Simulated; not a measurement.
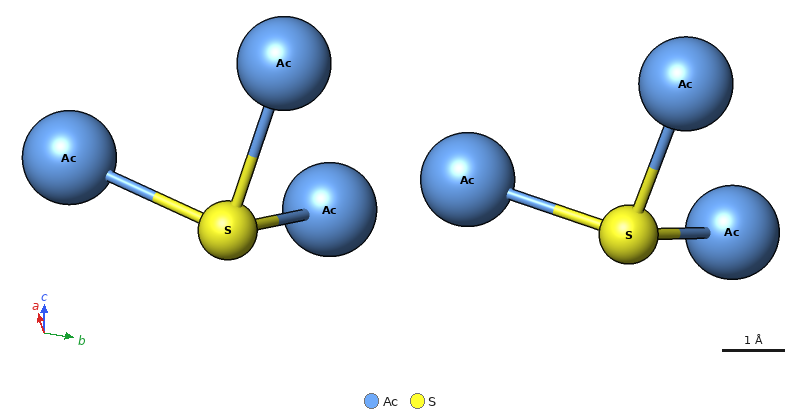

Two geometries of a crystal of AcS2 (built on the CdCl2 type) (coarse preliminary run), drawn at one scale. One is the start of a relaxation, the other its converged end. Style: ball-and-stick. Shown: the atoms within 4.2 Å of the atom that moves most (axes of the conventional cell (3 times the calculation's cell)), from a free direction. Lengths and directions refer to the drawn axes.

Method: DFT PBE, scalar-relativistic, plane waves, PAW. Settings: plane-wave cutoff 600 eV; k-point mesh 6 × 6 × 6; occupations gaussian; smearing width 0.05 eV; no spin polarisation; cell relaxed at fixed volume; force threshold 0.04 eV/Å; at most 40 steps.

**Which geometry has the lower energy?**

The right one is the relaxed one. The largest moves relative to the cell, 0.28 Å, are those of S atoms. Ac stays in place. The drawn cell changes at constant volume: a = b 4.542 → 4.617 Å (+1.7 %), c 20.597 → 19.930 Å (−3.2 %). Among the contacts that change: Ac–S 3.112 → 2.982 Å. Bond angles that change, for instance: Ac–S–Ac 93.7° → 101.4°. The space group stays R-3m (No. 166). Over 3 accepted moves (4 points after the start) the energy falls by 114 meV per atom. The largest force component goes from 1.1 to 0.0089 eV/Å. The pressure goes from −3.96 to −0.39 GPa. The SCF was repeated once at an unchanged geometry on a basis and grid sized afresh for the cell, which shifted the energy by less than 0.05 meV per atom at most. The run took about 100 core-seconds on a shared host.
